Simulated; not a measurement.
System: linear Pd chain, one bond stretched by 0.9 Å.

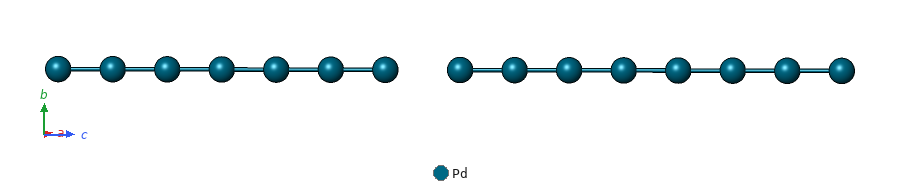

The structure (palladium blue). Some periodic images of atoms are drawn too.

The cell holds 14 atoms: 14 Pd. Its edges and angles: a = 7.500 Å, b = 7.500 Å, c = 34.751 Å, α = 90.0°, β = 90.0°, γ = 90.0°. Vacuum lies along a and b. The structure's axis is c.

```xyz
14
Lattice="7.5000 0.0000 0.0000 0.0000 7.5000 0.0000 0.0000 0.0000 34.7513" Properties=species:S:1:pos:R:3
Pd    3.7500    3.7500    0.0000
Pd    3.7500    3.7500    2.4179
Pd    3.7500    3.7500    4.8359
Pd    3.7500    3.7500    7.2538
Pd    3.7500    3.7500    9.6718
Pd    3.7500    3.7500   12.0897
Pd    3.7500    3.7500   14.5077
Pd    3.7500    3.7500   17.8256
Pd    3.7500    3.7500   20.2436
Pd    3.7500    3.7500   22.6615
Pd    3.7500    3.7500   25.0795
Pd    3.7500    3.7500   27.4974
Pd    3.7500    3.7500   29.9154
Pd    3.7500    3.7500   32.3333
```

Method: DFT PBE, plane waves, PAW; transmission of a junction in a chain. Settings: lattice sites 14, setting base run, cutoff 420 eV, 1×1×4 k-mesh, Fermi-Dirac occupations, smearing width 0.05 eV, collinear spin, defect one bond stretched by 0.9 A, box width 7.5 Å, starting moments on Pd, summing to 3.36 μB. The run is spin-polarised. The program calls the step of the lead's Hamiltonian too large. The largest term of its error estimate for the conductance is 46 %.

Q: What does the calculation give for the transmission against energy?

Each channel passes at most one electron wave, so a value between whole numbers means that at least one channel is partly reflected. At the Fermi level the transmission is 0.766 (spin up) and 0.535 (spin down).

The transmission by energy, zero at the Fermi level:

```tsv
energy (eV)	spin up	spin down
-2.0000	0.313	0.262
-1.7550	0.392	0.325
-1.5100	0.462	0.377
-1.2650	0.514	0.454
-0.9850	0.625	0.556
-0.7400	1.08	0.483
-0.6700	1.70	0.473
-0.4950	2.22	0.628
-0.4250	2.31	0.834
-0.2500	1.24	1.78
-0.1450	0.844	2.30
-0.0050	0.766	0.520
0.2050	0.761	0.993
0.2400	0.766	0.338
0.4850	0.836	0.800
0.7650	0.902	0.849
1.0100	0.922	0.879
1.2550	0.932	0.906
1.5000	0.944	0.927
1.7450	0.958	0.942
```

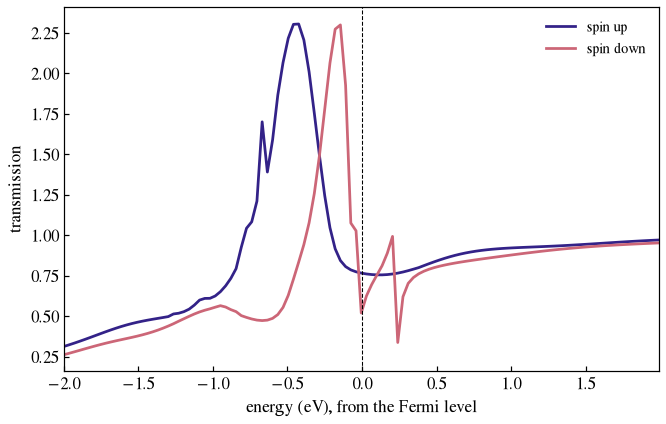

Transmission against energy.

Measured cost: 54 s on 4 threads of AMD EPYC 9R45 (Zen 5), shared host (SCF and transmission, PBE, spin-polarised, Pd, 14 atoms, k-mesh 1×1×4, cutoff 420 eV).

[Logs are printed without paths, hosts, clocks, repeated set-up lines and the standing remarks that a program may print on its own settings, such as how far it seeks lower states.]

[Hosts, paths, dates, database ids (printed as entryN), source tags and the programs' standing remarks are cut or masked in the printed files.]
